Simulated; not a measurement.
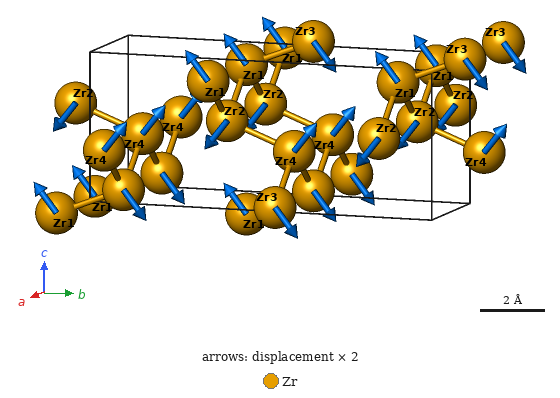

A relaxation of crystalline Zr (built on the black phosphorus_64 type) (coarse preliminary run). The starting structure is drawn; blue arrows show the displacements (the part carried along by the change of the cell is left out), 2 times their true length.

The picture is a ball-and-stick view of the conventional cell (2 times the calculation's cell), seen slightly off an axis. Lengths and directions refer to the drawn axes.

Case: black phosphorus type (Cmce, No. 64).

These are results of DFT PBEsol, scalar-relativistic, plane waves, PAW, not measurements. Set-up: plane-wave cutoff 420 eV; k-point mesh 6 × 6 × 4; occupations gaussian; smearing width 0.1 eV; no spin polarisation; cell and atoms relaxed; force threshold 0.04 eV/Å; at most 70 steps.

**What happened in the run?**

Over 8 accepted moves (10 points after the start) the energy falls by 7.273 eV per cell of the calculation. The largest force component goes from 3.2 to 0.0045 eV/Å. Pressure: 7.23 GPa at the start and 0.07 GPa at the end. The line search rejected the trial step at point 6 of the run. At 1 point the geometry stayed and the basis and grid were re-selected for the new cell (energy shift of 0.8 meV per cell of the calculation at most each time). The largest moves relative to the cell, 0.62 Å, are those of Zr1, Zr2, Zr3 and Zr4. Zr2 goes along [0 −1 −3]. The volume changes by −8.2 %, with a 3.605 → 3.122 Å (−13.4 %), b 11.435 → 10.832 Å (−5.3 %), c 4.770 → 5.336 Å (+11.9 %). Some distances before and after: Zr1–Zr3 4.009 → 2.967 Å, Zr1–Zr2 2.362 → 3.092 Å, Zr1–Zr2 (another image) 3.711 → 3.090 Å, Zr1–Zr3 (another image) 2.400 → 2.892 Å. New bonds form: Zr1–Zr2 (3.71 → 3.09 Å), Zr1–Zr3 (4.01 → 2.97 Å), Zr2–Zr4 (4.01 → 2.97 Å), Zr3–Zr4 (3.71 → 3.09 Å). Bond angles that change, for instance: Zr2–Zr1–Zr2 99.5° → 60.6°, Zr2–Zr1–Zr3 103.4° → 90.0°. The space group (tolerance 0.01 Å) goes from Cmce (No. 64) to Fmmm (No. 69). The run took roughly 60 core-seconds on a shared host.
